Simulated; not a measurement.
```
atom    x (Å)    y (Å)    z (Å)
   C  -0.5762   1.2786  -1.6852
   F  -0.5880   0.4958   0.9230
  Ge  -0.1354  -0.3873  -0.7559
  Sn  -1.1543   2.5064   0.1395
   H   0.2874   1.7217  -2.2242
   H  -1.4221   1.1732  -2.3967
   H  -1.1522  -1.5451  -0.7772
   H   1.3460  -0.7436  -0.5253
```

Geometry: BLYP-D3(BJ)/def2-SVP; core potentials replace the inner electrons of Sn.

Theory: isolated molecule in a Gaussian basis; Kohn-Sham density functional theory, functional PBE0.

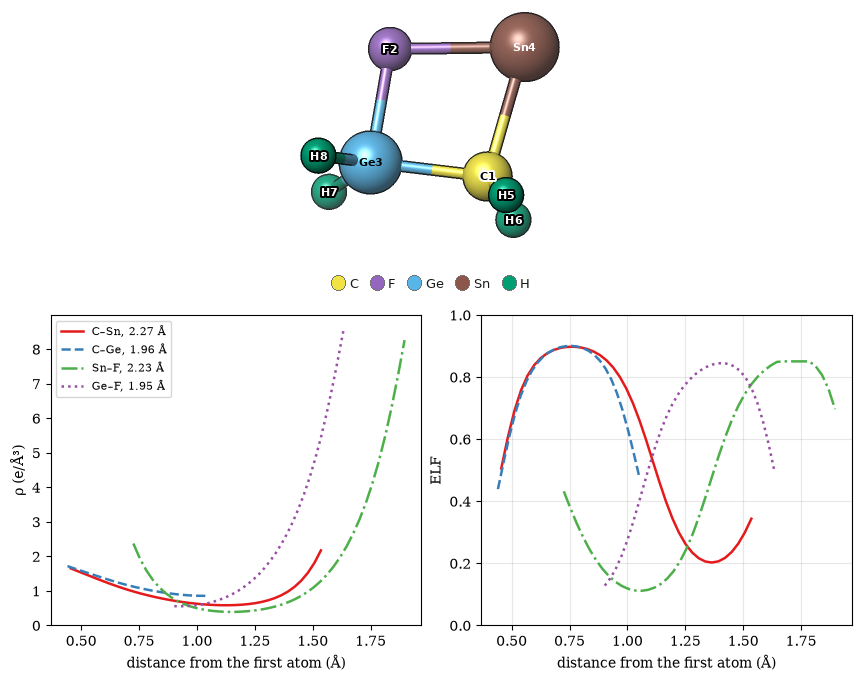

CH₄FGeSn (charge +1). Electron density and electron localisation function along straight lines between neighbouring atoms. The curves leave out the atomic cores. The structure is drawn too.

Q: Compare the contacts.

A: C–Sn (2.27 Å): ρ is about 0.59 e/Å³ halfway; the ELF peaks at about 0.90 in the valence shell of C, 0.8 Å from its nucleus, and drops to about 0.20 between the two atoms.
C–Ge (1.96 Å): the density is about 0.87 e/Å³ at the midpoint; the ELF peaks at about 0.90 between the atoms: a shared electron pair.
Sn–F (2.23 Å): the density is about 0.4 e/Å³ at the midpoint; the ELF is about 0.10 at the midpoint.
Ge–F (1.95 Å): ρ is about 0.57 e/Å³ halfway; the ELF peaks at about 0.85 in the valence shell of F, 0.5 Å from its nucleus, and is about 0.25 at the midpoint.

Run time: the run behind this (8 atoms in its input) took 5.7 s on 2 threads of Intel Xeon 6975P-C (Granite Rapids). Launch command: `dft run input.yaml --threads 2 --pin off --max-ram 4350MiB --events-out events.jsonl --progress --plain --runs-dir runs`. The host was shared, so the time is rough. The program was a development build.
